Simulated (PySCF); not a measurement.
# CH3Cl3NTa: NMR shieldings

Wanted: NMR shieldings for CH3Cl3NTa (`C[N]=[Ta]([Cl])([Cl])[Cl]`).

Programs: PySCF 2.14.0, with routines of our own; each step states its level. All values are computed. Atoms count from 0.

### Step 1. The system as given

9 atoms, charge 0, multiplicity 1; geometry from: GFN2-xTB.

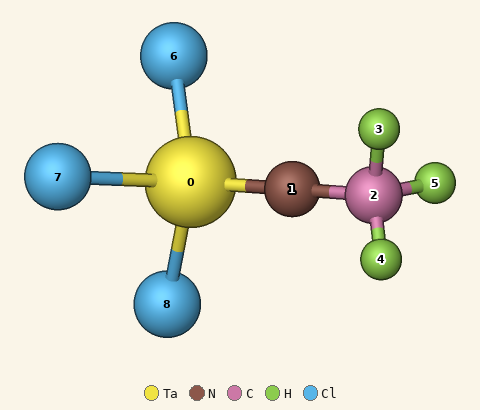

The starting geometry (tantalum yellow, nitrogen brown, carbon pink, hydrogen green, chlorine blue); sticks join atoms by distance alone.

### Step 2. Optimising the geometry at PBE0-D3(BJ)/def2-SVP

What the job is given:

```
{"job": {"xc": "PBE0", "basis": "def2-SVP", "d3": "d3bj", "grid": 1, "maxiter": 30, "shake": 0.03, "kind": "geom"}, "charge": 0, "multiplicity": 1}
Ta     0.069240    -0.072170    -1.424180
N     -0.017930    -0.017550     0.337480
C     -0.069300    -0.014600     1.723510
H      0.474980     0.949830     2.122550
H     -1.036230    -0.169840     2.091330
H      0.608460    -0.804130     2.123550
Cl     2.085270     0.011680    -2.337220
Cl    -0.969820     1.793630    -2.355860
Cl    -1.011930    -1.746280    -2.306820
```

The run is started by

```bash
> OMP_NUM_THREADS=1 python heavy_run.py task.json out
```

One launch serves the whole session: the jobs run in the order shown.

Output:

```text
step   0  E = -1531.43167107  max force = 0.076511
step   1  E = -1531.45341183  max force = 0.014762
step   2  E = -1531.45581769  max force = 0.015378
step   3  E = -1531.45650850  max force = 0.007614
step   4  E = -1531.45663434  max force = 0.001628
step   5  E = -1531.45665266  max force = 0.003763
step   6  E = -1531.45664015  max force = 0.002639
step   7  E = -1531.45664435  max force = 0.000996
step   8  E = -1531.45664289  max force = 0.000820
step   9  E = -1531.45664288  max force = 0.000754
step  10  E = -1531.45664272  max force = 0.000727
step  11  E = -1531.45664258  max force = 0.000713
step  12  E = -1531.45664250  max force = 0.000706
step  13  E = -1531.45664244  max force = 0.000702
step  14  E = -1531.45664238  max force = 0.000697
step  15  E = -1531.45664231  max force = 0.000694
step  16  E = -1531.45664224  max force = 0.000689
step  17  E = -1531.45664217  max force = 0.000685
step  18  E = -1531.45664209  max force = 0.000681
step  19  E = -1531.45664201  max force = 0.000677
step  20  E = -1531.45664192  max force = 0.000672
step  21  E = -1531.45664183  max force = 0.000668
step  22  E = -1531.45664174  max force = 0.000663
step  23  E = -1531.45664164  max force = 0.000659
step  24  E = -1531.45664154  max force = 0.000655
step  25  E = -1531.45664144  max force = 0.000650
step  26  E = -1531.45664133  max force = 0.000646
step  27  E = -1531.45664122  max force = 0.000641
step  28  E = -1531.45664111  max force = 0.000637
step  29  E = -1531.45664100  max force = 0.000632
step  30  E = -1531.45664088  max force = 0.000627
optimisation not converged
```

It took 4.8 min on 1 thread of Arm Neoverse V1, shared host; peak memory 0.54 GiB.

Along the way:

```
step  energy from step 0 (eV)  largest force component (eV/Å)
   0                   0.0000                          3.9344
   1                  -0.5916                          0.7591
   2                  -0.6571                          0.7908
   3                  -0.6759                          0.3915
   4                  -0.6793                          0.0837
   5                  -0.6798                          0.1935
   6                  -0.6794                          0.1357
   7                  -0.6796                          0.0512
   8                  -0.6795                          0.0422
   9                  -0.6795                          0.0388
  10                  -0.6795                          0.0374
  11                  -0.6795                          0.0367
  12                  -0.6795                          0.0363
  13                  -0.6795                          0.0361
  14                  -0.6795                          0.0358
  15                  -0.6795                          0.0357
  16                  -0.6795                          0.0354
  17                  -0.6795                          0.0352
  18                  -0.6795                          0.0350
  19                  -0.6795                          0.0348
  20                  -0.6795                          0.0346
  21                  -0.6795                          0.0343
  22                  -0.6795                          0.0341
  23                  -0.6795                          0.0339
  24                  -0.6795                          0.0337
  25                  -0.6795                          0.0334
  26                  -0.6795                          0.0332
  27                  -0.6795                          0.0330
  28                  -0.6795                          0.0328
  29                  -0.6795                          0.0325
  30                  -0.6795                          0.0322
```

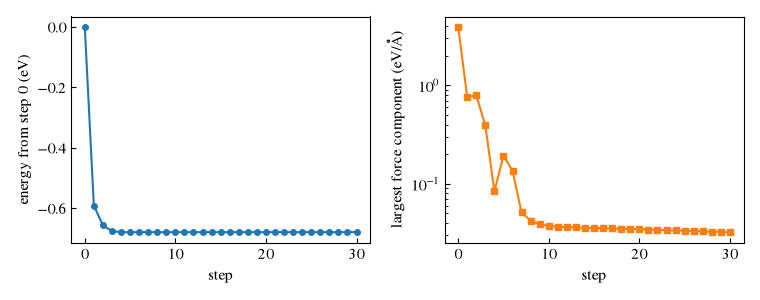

Energy and force, step by step.

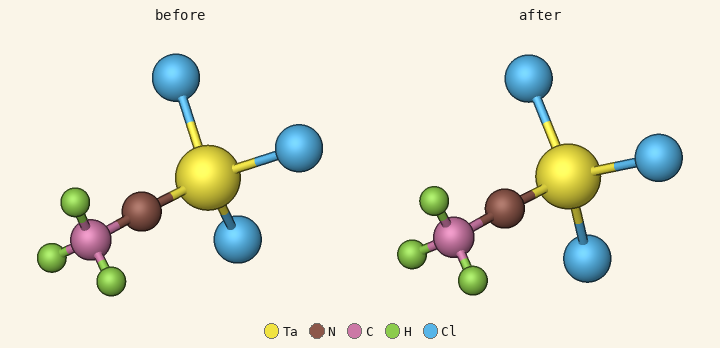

Before and after, at one scale.

Close pairs (by a distance rule), those that changed most:

```
   bond  before (Å)  after (Å)  change (Å)
Ta0–Cl8       2.180      2.306      +0.126
Ta0–Cl6       2.215      2.308      +0.093
  C2–H3       1.177      1.103      -0.075
  C2–H4       1.046      1.103      +0.057
  N1–C2       1.387      1.416      +0.029
Ta0–Cl7       2.330      2.310      -0.020
 Ta0–N1       1.765      1.746      -0.019
  C2–H5       1.115      1.103      -0.012
```

The final coordinates are the input of the step that follows.

The optimisation stopped before it met its thresholds, so this geometry is not quite a stationary point, and what follows inherits that.

```
                         at the end point                value
  point group (found at 0.08 Å tolerance)                   C1
rotational constants (GHz, main isotopes)  1.018, 1.000, 0.966
                        dipole moment (D)                 2.07
```

### Step 3. NMR shieldings: PBE0/pcSseg-1 Ta:us-x2c-TZVPall-2c, spin–orbit

What the job is given:

```
{"job": {"kind": "hnmr", "xc": "PBE0", "basis": {"default": "pcSseg-1", "Ta": "us-x2c-TZVPall-2c"}, "rel": "so"}, "charge": 0, "multiplicity": 1}
Ta     0.024158    -0.041116    -1.518957
N      0.026439     0.035895     0.225317
C      0.006772     0.041034     1.641519
H      0.404825     0.989395     2.038835
H     -1.021959    -0.086028     2.018337
H      0.623261    -0.780590     2.043818
Cl     2.234482    -0.099020    -2.180024
Cl    -1.050512     1.855366    -2.283421
Cl    -1.114726    -1.984367    -2.011085
```

With the program's defaults for keys left out, this is: PBE0/pcSseg-1 Ta:us-x2c-TZVPall-2c GIAO NMR shielding, X2C with spin-orbit coupling, screened-nuclear two-electron part, Gaussian nuclei, gas phase.

Output:

```text
spin-free SCF
coarse grid: 45544 points
cycle   1  E = -17083.6402257550  dE = -5.502e-02  |g| = 1.150e+00  |ddm| = 2.053e+01
cycle   2  E = -17081.3401353071  dE =  2.300e+00  |g| = 3.626e+00  |ddm| = 2.664e+00
cycle   3  E = -17083.8188332243  dE = -2.479e+00  |g| = 2.463e-01  |ddm| = 2.178e+00
cycle   4  E = -17083.8206410493  dE = -1.808e-03  |g| = 2.378e-01  |ddm| = 3.978e-01
cycle   5  E = -17083.8326898898  dE = -1.205e-02  |g| = 6.521e-02  |ddm| = 2.088e-01
cycle   6  E = -17083.8336400513  dE = -9.502e-04  |g| = 8.737e-03  |ddm| = 5.947e-02
cycle   7  E = -17083.8336549995  dE = -1.495e-05  |g| = 2.092e-03  |ddm| = 5.463e-03
cycle   8  E = -17083.8336561243  dE = -1.125e-06  |g| = 5.662e-04  |ddm| = 1.888e-03
final grid: 89112 points
cycle   9  E = -17083.8202002056  dE = -1.136e-05  |g| = 9.768e-04  |ddm| = 1.652e-03
cycle  10  E = -17083.8201997198  dE =  4.857e-07  |g| = 1.794e-03  |ddm| = 1.870e-03
cycle  11  E = -17083.8202002972  dE = -5.774e-07  |g| = 5.720e-04  |ddm| = 1.531e-03
cycle  12  E = -17083.8202003548  dE = -5.756e-08  |g| = 1.869e-04  |ddm| = 4.086e-04
cycle  13  E = -17083.8202003611  dE = -6.308e-09  |g| = 6.798e-05  |ddm| = 1.707e-04
converged SCF energy = -17083.8202003611
two-component SCF
cycle   1  E = -17077.1001834756  dE = -1.708e+04  |FDS-SDF| = 2.996e+02
cycle   2  E = -17094.6246629207  dE = -1.752e+01  |FDS-SDF| = 1.287e+00
cycle   3  E = -17094.6278178182  dE = -3.155e-03  |FDS-SDF| = 5.984e-02
cycle   4  E = -17094.6278065993  dE =  1.122e-05  |FDS-SDF| = 3.976e-02
cycle   5  E = -17094.6278391938  dE = -3.259e-05  |FDS-SDF| = 2.295e-02
cycle   6  E = -17094.6279303425  dE = -9.115e-05  |FDS-SDF| = 5.355e-03
cycle   7  E = -17094.6279372238  dE = -6.881e-06  |FDS-SDF| = 1.501e-03
cycle   8  E = -17094.6279381988  dE = -9.751e-07  |FDS-SDF| = 7.893e-04
cycle   9  E = -17094.6279385389  dE = -3.401e-07  |FDS-SDF| = 1.481e-04
cycle  10  E = -17094.6279385575  dE = -1.855e-08  |FDS-SDF| = 4.594e-05
converged, E = -17094.6279385575

Field gradients (au) and densities at the nuclei (bohr^-3)
atom        Vxx        Vyy        Vzz        centre      nuclear mean
  0 Ta     1.0180     1.0755    -2.0935    1281000.569    1213390.784
  1 N     -0.0836    -0.0849     0.1684        186.215        186.215
  2 C     -0.1384    -0.1394     0.2778        114.376        114.376
  3 H     -0.1335    -0.1487     0.2822          0.380          0.380
  4 H     -0.1330    -0.1486     0.2815          0.380          0.380
  5 H     -0.1328    -0.1483     0.2811          0.380          0.380
  6 Cl    -0.1649    -0.8689     1.0339       2817.127       2817.075
  7 Cl    -0.1683    -0.8659     1.0342       2817.126       2817.074
  8 Cl    -0.1532    -0.8815     1.0347       2817.127       2817.075
without picture change
  0 Ta                          -1.8224                   3299437.330

Core orbital energies (eV)
atom   shell        mean    spread
  0 Ta 1s       -67288.895   0.000
  0 Ta 2s       -11595.519   0.000
  0 Ta 3s        -2672.965   0.000
  0 Ta 4s         -553.803   0.000
  0 Ta 5s          -78.282   0.000
  0 Ta 2p1/2    -11075.860   0.000
  0 Ta 2p3/2     -9809.109   0.013
  0 Ta 3p1/2     -2442.488   0.000
  0 Ta 3p3/2     -2168.101   0.021
  0 Ta 4p1/2      -458.440   0.000
  0 Ta 4p3/2      -395.065   0.070
  0 Ta 5p1/2       -50.012   0.000
  0 Ta 5p3/2       -41.278   0.081
  0 Ta 3d3/2     -1780.539   0.015
  0 Ta 3d5/2     -1721.108   0.020
  0 Ta 4d3/2      -238.367   0.068
  0 Ta 4d5/2      -226.599   0.089
  0 Ta 4f5/2       -30.516   0.103
  0 Ta 4f7/2       -28.569   0.121
  6 Cl 1s        -2777.755   0.000
  6 Cl 2s         -261.461   0.000
  6 Cl 3s          -23.355   0.000
  6 Cl 2p1/2      -199.298   0.000
  6 Cl 2p3/2      -197.620   0.060
  7 Cl 1s        -2777.748   0.000
  7 Cl 2s         -261.452   0.000
  7 Cl 3s          -23.342   0.000
  7 Cl 2p1/2      -199.290   0.000
  7 Cl 2p3/2      -197.611   0.059
  8 Cl 1s        -2777.768   0.000
  8 Cl 2s         -261.474   0.000
  8 Cl 3s          -23.373   0.000
  8 Cl 2p1/2      -199.312   0.000
  8 Cl 2p3/2      -197.633   0.060

vertical triplet (scalar unrestricted SCF): 3.815 eV

Shielding tensors (ppm)
atom      isotropic    diamagn.    paramagn.     s11        s22        s33       span
  0 Ta     5223.36     7646.54    -2423.18    4582.74    5533.14    5554.20     971.46
  1 N      -177.79      331.30     -509.09    -342.03    -340.00     148.68     490.71
  2 C       129.95      245.73     -115.78     100.41     100.53     188.91      88.50
  3 H        26.19       27.86       -1.66      22.49      24.84      31.25       8.75
  4 H        26.08       27.98       -1.91      22.49      24.85      30.89       8.40
  5 H        26.06       27.96       -1.89      22.50      24.86      30.83       8.33
  6 Cl      526.16     1123.99     -597.84      -0.92     714.84     864.55     865.47
  7 Cl      527.37     1124.00     -596.62       2.98     713.62     865.52     862.55
  8 Cl      525.18     1124.06     -598.88     -10.27     720.60     865.20     875.47
```

Run time: 8.6 min. Hardware: 1 thread of Arm Neoverse V1, shared host; peak memory 1.8 GiB.

From this job:

```
                       quantity        value
energy from spin-orbit coupling  -10.8077 Eh
```

### Step 4. NMR shieldings: PBE0/pcSseg-1 Ta:us-x2c-TZVPall-2c, spin-free

Settings changed since step 3:

```diff
@@ -1,2 +1,2 @@
-{"job": {"kind": "hnmr", "xc": "PBE0", "basis": {"default": "pcSseg-1", "Ta": "us-x2c-TZVPall-2c"}, "rel": "so"}, "charge": 0, "multiplicity": 1}
+{"job": {"kind": "hnmr", "xc": "PBE0", "basis": {"default": "pcSseg-1", "Ta": "us-x2c-TZVPall-2c"}, "rel": "sf"}, "charge": 0, "multiplicity": 1}
 Ta     0.024158    -0.041116    -1.518957
```

With the program's defaults for keys left out, this is: PBE0/pcSseg-1 Ta:us-x2c-TZVPall-2c GIAO NMR shielding, spin-free X2C, Gaussian nuclei, gas phase.

Output:

```text
spin-free SCF
coarse grid: 45544 points
cycle   1  E = -17083.6402257550  dE = -5.502e-02  |g| = 1.150e+00  |ddm| = 2.053e+01
cycle   2  E = -17081.3401353071  dE =  2.300e+00  |g| = 3.626e+00  |ddm| = 2.664e+00
cycle   3  E = -17083.8188332243  dE = -2.479e+00  |g| = 2.463e-01  |ddm| = 2.178e+00
cycle   4  E = -17083.8206410493  dE = -1.808e-03  |g| = 2.378e-01  |ddm| = 3.978e-01
cycle   5  E = -17083.8326898898  dE = -1.205e-02  |g| = 6.521e-02  |ddm| = 2.088e-01
cycle   6  E = -17083.8336400513  dE = -9.502e-04  |g| = 8.737e-03  |ddm| = 5.947e-02
cycle   7  E = -17083.8336549995  dE = -1.495e-05  |g| = 2.092e-03  |ddm| = 5.463e-03
cycle   8  E = -17083.8336561243  dE = -1.125e-06  |g| = 5.662e-04  |ddm| = 1.888e-03
final grid: 89112 points
cycle   9  E = -17083.8202002056  dE = -1.136e-05  |g| = 9.768e-04  |ddm| = 1.652e-03
cycle  10  E = -17083.8201997198  dE =  4.857e-07  |g| = 1.794e-03  |ddm| = 1.870e-03
cycle  11  E = -17083.8202002972  dE = -5.774e-07  |g| = 5.720e-04  |ddm| = 1.531e-03
cycle  12  E = -17083.8202003548  dE = -5.756e-08  |g| = 1.869e-04  |ddm| = 4.086e-04
cycle  13  E = -17083.8202003611  dE = -6.308e-09  |g| = 6.798e-05  |ddm| = 1.707e-04
converged SCF energy = -17083.8202003611
check of the scalar solution
cycle   1  E = -17083.8202003612  dE = -1.708e+04  |FDS-SDF| = 9.280e+00
cycle   2  E = -17083.8212140114  dE = -1.014e-03  |FDS-SDF| = 8.260e-03
cycle   3  E = -17083.8212140078  dE =  3.529e-09  |FDS-SDF| = 1.765e-04
cycle   4  E = -17083.8212139903  dE =  1.758e-08  |FDS-SDF| = 3.373e-04
cycle   5  E = -17083.8212140141  dE = -2.384e-08  |FDS-SDF| = 4.963e-05
converged, E = -17083.8212140141

Field gradients (au) and densities at the nuclei (bohr^-3)
atom        Vxx        Vyy        Vzz        centre      nuclear mean
  0 Ta     1.0055     1.0619    -2.0674    1275213.895    1207684.823
  1 N     -0.0832    -0.0845     0.1678        186.217        186.216
  2 C     -0.1383    -0.1392     0.2775        114.376        114.376
  3 H     -0.1335    -0.1487     0.2822          0.380          0.380
  4 H     -0.1330    -0.1486     0.2815          0.380          0.380
  5 H     -0.1328    -0.1483     0.2811          0.380          0.380
  6 Cl    -0.1575    -0.8626     1.0201       2817.140       2817.089
  7 Cl    -0.1609    -0.8595     1.0204       2817.140       2817.088
  8 Cl    -0.1458    -0.8751     1.0209       2817.140       2817.089
without picture change
  0 Ta                          -1.8088                   3299869.749

Core orbital energies (eV)
atom   shell        mean    spread
  0 Ta 1s       -67301.096   0.000
  0 Ta 2s       -11598.393   0.000
  0 Ta 3s        -2673.872   0.000
  0 Ta 4s         -554.064   0.000
  0 Ta 5s          -78.335   0.000
  0 Ta 2p       -10195.937   0.020
  0 Ta 3p        -2252.620   0.031
  0 Ta 4p         -414.536   0.102
  0 Ta 5p          -43.932   0.055
  0 Ta 3d        -1745.212   0.022
  0 Ta 4d         -231.379   0.094
  0 Ta 4f          -29.491   0.134
  6 Cl 1s        -2777.752   0.000
  6 Cl 2s         -261.458   0.000
  6 Cl 3s          -23.356   0.000
  6 Cl 2p         -198.176   0.105
  7 Cl 1s        -2777.744   0.000
  7 Cl 2s         -261.450   0.000
  7 Cl 3s          -23.343   0.000
  7 Cl 2p         -198.168   0.104
  8 Cl 1s        -2777.764   0.000
  8 Cl 2s         -261.471   0.000
  8 Cl 3s          -23.374   0.000
  8 Cl 2p         -198.189   0.105

Shielding tensors (ppm)
atom      isotropic    diamagn.    paramagn.     s11        s22        s33       span
  0 Ta     1987.05     8731.94    -6744.89    1374.54    2285.50    2301.13     926.59
  1 N      -138.76      331.20     -469.96    -287.69    -286.94     158.34     446.03
  2 C       131.02      245.11     -114.09     102.56     102.63     187.88      85.32
  3 H        27.60       27.85       -0.26      24.28      25.82      32.69       8.41
  4 H        27.49       27.99       -0.50      24.25      25.80      32.40       8.15
  5 H        27.48       27.96       -0.48      24.26      25.79      32.39       8.12
  6 Cl      537.91     1141.62     -603.71       9.98     738.08     865.66     855.68
  7 Cl      539.22     1141.62     -602.40      14.01     737.00     866.65     852.65
  8 Cl      536.58     1141.68     -605.09       0.12     743.32     866.32     866.20
```

Wall time 2 min (1 thread of Arm Neoverse V1, shared host); peak memory 1.4 GiB.

### Step 5. Shieldings side by side

```
                                                   run     Ta0      N1    Cl7    Cl6    Cl8    H5    H4     time
step 3, PBE0/pcSseg-1 Ta:us-x2c-TZVPall-2c, spin–orbit  5223.4  -177.8  527.4  526.2  525.2  26.1  26.1  8.6 min
 step 4, PBE0/pcSseg-1 Ta:us-x2c-TZVPall-2c, spin-free  1987.1  -138.8  539.2  537.9  536.6  27.5  27.5    2 min
```

### Step 6. Outcome

```
                                                                                quantity                                                                 value
                                                                             point group                                                                    C1
                                                    rotational constants (main isotopes)                                                  1.02, 1.00, 0.97 GHz
energy from spin-orbit coupling (step 3, PBE0/pcSseg-1 Ta:us-x2c-TZVPall-2c, spin–orbit)                                                           -10.8077 Eh
                     shieldings (step 3, PBE0/pcSseg-1 Ta:us-x2c-TZVPall-2c, spin–orbit)  Ta0 5223.4, N1 -177.8, C2 129.9, Cl6 526.2, Cl7 527.4, Cl8 525.2 ppm
                      shieldings (step 4, PBE0/pcSseg-1 Ta:us-x2c-TZVPall-2c, spin-free)  Ta0 1987.1, N1 -138.8, C2 131.0, Cl6 537.9, Cl7 539.2, Cl8 536.6 ppm
```

The start was shaken at random, so part of the energy gained undoes that. Over 30 steps the energy fell by 0.679 eV; of the close pairs, Ta0–Cl8 changed most, 2.180 to 2.306 Å. A contracted two-component basis is stiff near heavy nuclei, so the absolute shieldings of the heavy atoms from it are rough. In step 3, Ta0 has the widest tensor, 971 ppm. Ta0 moves most between the runs, by 3236 ppm; the labels say what changes from run to run.
